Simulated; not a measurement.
## Two runs on CH4AlFSi

System: CH4AlFSi, SMILES C=[SiH][AlH][F].
Method of run 1: RKS PBE0-D4/def2-TZVPP.

The geometry comes from this level: PBE0-D4/def2-TZVP. Text and figures count atoms from 1; the logs count them from 0 in places.

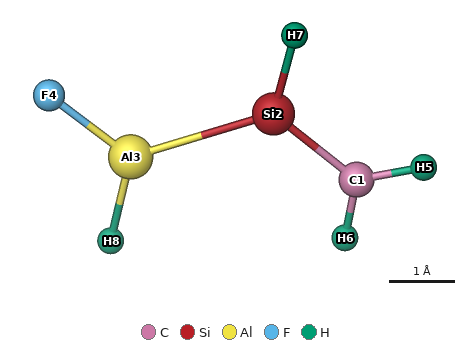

**Figure 1.** The structure as given in the input (ball-and-stick view, seen at a tilt; atoms are numbered from 1 in the order of the input). Sticks mark near contacts.

Input file, run 1:
```yaml
crystal:
  periodic: [false, false, false]
  atoms:
    - {symbol: C, position_ang: [-0.126776, 1.729599, -0.145252]}
    - {symbol: Si, position_ang: [-0.182993, 0.278927, 0.772893]}
    - {symbol: Al, position_ang: [0.243623, -1.778620, -0.405147]}
    - {symbol: F, position_ang: [0.198755, -3.194594, 0.442916]}
    - {symbol: H, position_ang: [-0.300198, 2.718026, 0.267873]}
    - {symbol: H, position_ang: [0.091404, 1.714090, -1.208343]}
    - {symbol: H, position_ang: [-0.488595, 0.382452, 2.223118]}
    - {symbol: H, position_ang: [0.564791, -1.849880, -1.948059]}
basis:
  gaussian: {orbitals: def2-TZVPP}
hamiltonian: {xc: pbe0, dispersion: d4}
output: {orbitals: {seedname: orbitals}}
```

Command:
```bash
dft run in.yaml --threads 2 --pin off --events-out ev --progress --plain --max-ram 4352MiB
```

Hardware: 2 threads of AMD EPYC, 23 GiB of memory available, shared host.

Output (run 1):
```
Functional definition: PBE0
  parameter a = 0.25
  parameter kappa = 0.804
  parameter beta = 0.06672455060314922
  exchange = (1 - a)*pbe_x(kappa = kappa, mu = beta*pi^2/3) + a*exact_x
  correlation = pbe_c(beta = beta)
1163 factors; their error is unknown
mean field evaluation 1: about -18274.7063 eV, gradient 7.0e1 eV
mean field evaluation 2: about -18248.6853 eV, gradient 1.1e2 eV
mean field evaluation 4: about -18285.5854 eV, gradient 7.4e0 eV
mean field evaluation 8: about -18285.7382 eV, gradient 2.4e-1 eV
mean field evaluation 16: about -18285.7726 eV, gradient 3.2e-5 eV
mean field -18285.77257080 eV, -671.9897474351 hartree, gradient 3.2e-5 eV, S^2 0.000000; 0 other end points of the search recorded, 0 dependent functions left out
reference -18285.77260502 eV, -671.9897486925 hartree; 23, 23 occupied and 179, 179 virtual orbitals, 1163 factors
Total energy: -18285.90686819 eV, -671.9946827730 hartree
```

The input of run 2 differs as follows (lines with − go, lines with + come):
```diff
-    - {symbol: C, position_ang: [-0.126776, 1.729599, -0.145252]}
-    - {symbol: Si, position_ang: [-0.182993, 0.278927, 0.772893]}
-    - {symbol: Al, position_ang: [0.243623, -1.778620, -0.405147]}
-    - {symbol: F, position_ang: [0.198755, -3.194594, 0.442916]}
-    - {symbol: H, position_ang: [-0.300198, 2.718026, 0.267873]}
-    - {symbol: H, position_ang: [0.091404, 1.714090, -1.208343]}
-    - {symbol: H, position_ang: [-0.488595, 0.382452, 2.223118]}
-    - {symbol: H, position_ang: [0.564791, -1.849880, -1.948059]}
+    - {symbol: C, position_ang: [-0.833521, 0.642684, 0.261543]}
+    - {symbol: Si, position_ang: [0.883717, 0.140406, 0.925688]}
+    - {symbol: Al, position_ang: [1.269187, -1.816190, -0.606808]}
+    - {symbol: F, position_ang: [0.714575, -3.287618, -0.066877]}
+    - {symbol: H, position_ang: [-1.188506, 1.569102, 0.716485]}
+    - {symbol: H, position_ang: [-0.907109, 0.727899, -0.826336]}
+    - {symbol: H, position_ang: [-1.529566, -0.160154, 0.547906]}
+    - {symbol: H, position_ang: [2.071772, -1.869060, -1.984231]}
```

What does this change do to the results?

With the same method and basis, run 2 lies 8.4 kcal/mol higher. The HOMO goes from −6.87 to −5.89 eV. The LUMO goes from −2.45 to −3.06 eV.

Output (run 2):
```
Functional definition: PBE0
  parameter a = 0.25
  parameter kappa = 0.804
  parameter beta = 0.06672455060314922
  exchange = (1 - a)*pbe_x(kappa = kappa, mu = beta*pi^2/3) + a*exact_x
  correlation = pbe_c(beta = beta)
1163 factors; their error is unknown
mean field evaluation 1: about -18277.4644 eV, gradient 6.3e1 eV
mean field evaluation 2: about -18266.8192 eV, gradient 9.5e1 eV
mean field evaluation 4: about -18285.3108 eV, gradient 5.7e0 eV
mean field evaluation 8: about -18285.3772 eV, gradient 3.2e-2 eV
mean field evaluation 16: about -18285.4089 eV, gradient 8.2e-5 eV
mean field -18285.40894170 eV, -671.9763843122 hartree, gradient 8.2e-5 eV, S^2 0.000000; 0 other end points of the search recorded, 0 dependent functions left out
reference -18285.40897467 eV, -671.9763855238 hartree; 23, 23 occupied and 179, 179 virtual orbitals, 1163 factors
Total energy: -18285.54161584 eV, -671.9812599969 hartree
```

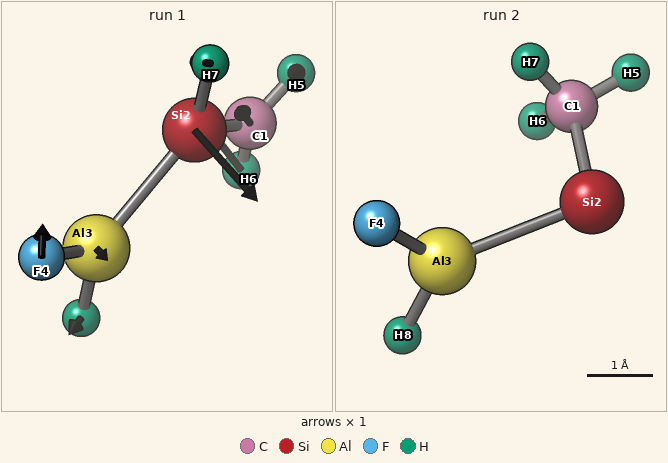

**Figure 2.** The two input geometries at one scale (ball-and-stick view, seen at a tilt). The black arrows on the first give the shifts of the atoms after the best rigid fit, at true length. The atom that moves furthest after the best rigid fit is Si2 (1.51 Å). By element the largest moves are Si 1.51 Å, H 1.45 Å, C 0.62 Å, F 0.60 Å, Al 0.28 Å. Among the contacts that change: C1–H7 2.749 → 1.100 Å, Si2–H7 1.486 → 2.461 Å, C1–Si2 1.718 → 1.908 Å, Si2–Al3 2.409 → 2.515 Å.

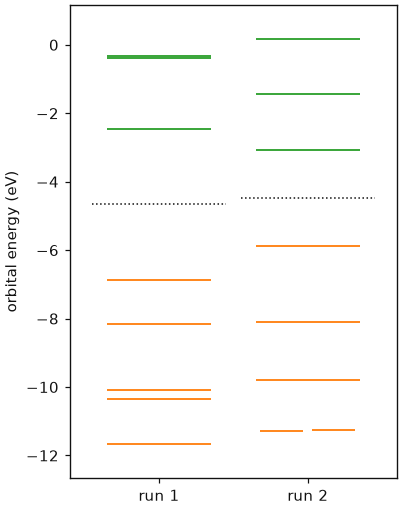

**Figure 3.** The five highest filled and three lowest empty orbital energies of the two runs; the dotted lines part filled from empty levels. The HOMO–LUMO gap is 4.43 eV in run 1 and 2.83 eV in run 2.

The two runs side by side:

| quantity | run 1 | run 2 |
| --- | --- | --- |
| outcome | converged | converged |
| total energy (hartree) | −671.994683 | −671.981260 |
| HOMO (eV) | −6.87 | −5.89 |
| LUMO (eV) | −2.45 | −3.06 |
| basis functions | 202 | 202 |
| wall time (shared host) | 2.8 s | 2.6 s |
